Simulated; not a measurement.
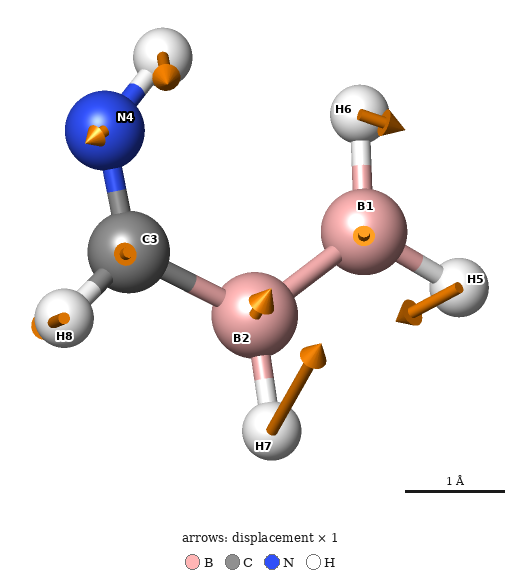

A relaxation of CH5B2N. The starting structure is drawn; orange arrows show the displacements, at their true length. The two geometries are superimposed by the best rigid fit.

Style: ball-and-stick. Shown at a tilt.

The run was meant to prepare an end point of a later path (torsion) calculation, from a guessed geometry; whether the relaxed structure still is that end point isn't judged here.

These are results of RKS PBE/cc-pVDZ, not measurements.

Input file:
```yaml
crystal:
  periodic: [false, false, false]
  atoms:
    - { symbol: B, position_ang: [-0.4826, 1.2562, -0.5482] }
    - { symbol: B, position_ang: [0.3447, -0.106, -0.7217] }
    - { symbol: C, position_ang: [0.4655, -1.1829, 0.4025] }
    - { symbol: "N", position_ang: [0.0218, -1.0573, 1.5684] }
    - { symbol: H, position_ang: [-0.5863, 2.0485, -1.4844] }
    - { symbol: H, position_ang: [-1.1003, 1.5777, 0.4392] }
    - { symbol: H, position_ang: [0.9182, -0.2944, -1.7479] }
    - { symbol: H, position_ang: [1.1341, -2.0476, 0.1989] }
    - { symbol: H, position_ang: [-0.6266, -0.2404, 1.876] }
basis:
  gaussian: { orbitals: cc-pVDZ }
hamiltonian:
  xc: pbe
relax:
  f_tol: 0.015
  max_steps: 40
```

Launched with:
```bash
dft run input.yaml --threads 1 --pin off --max-ram 2048MiB --backend cpu --events-out ev --progress --plain --runs-dir out
```

**Atoms of which element are displaced furthest, and by how much?**

Hydrogen: up to 1.47 Å, against 0.40 Å for boron.

**What did the optimiser do to the structure, and how much energy did it gain?**

The atom that moves furthest after the best rigid fit is H7 (1.47 Å). By element the largest moves are H 1.47 Å, B 0.40 Å, N 0.29 Å, C 0.28 Å. Among the contacts that change: N4–H9 1.087 → 1.046 Å, C3–N4 1.254 → 1.294 Å, B1–B2 1.603 → 1.639 Å, B2–H7 1.191 → 1.224 Å. Among the angles between lasting bonds that change: C3–N4–H9 123.3° → 110.8°, B2–C3–H8 116.8° → 124.7°, B2–C3–N4 125.0° → 118.3°. Among other motions, groups turn about B2–C3 by about 85°, B1–B2 by about 80°. After 19 geometry steps the energy has fallen by 1.152 eV. Largest force component: 4.1 eV/Å at the start, 0.014 eV/Å at the end.

Cost: the PBE/cc-pVDZ relaxation behind this (9 atoms in its input) took 42 s on one thread of Arm Neoverse V2. The host was shared, and the program was a development build.
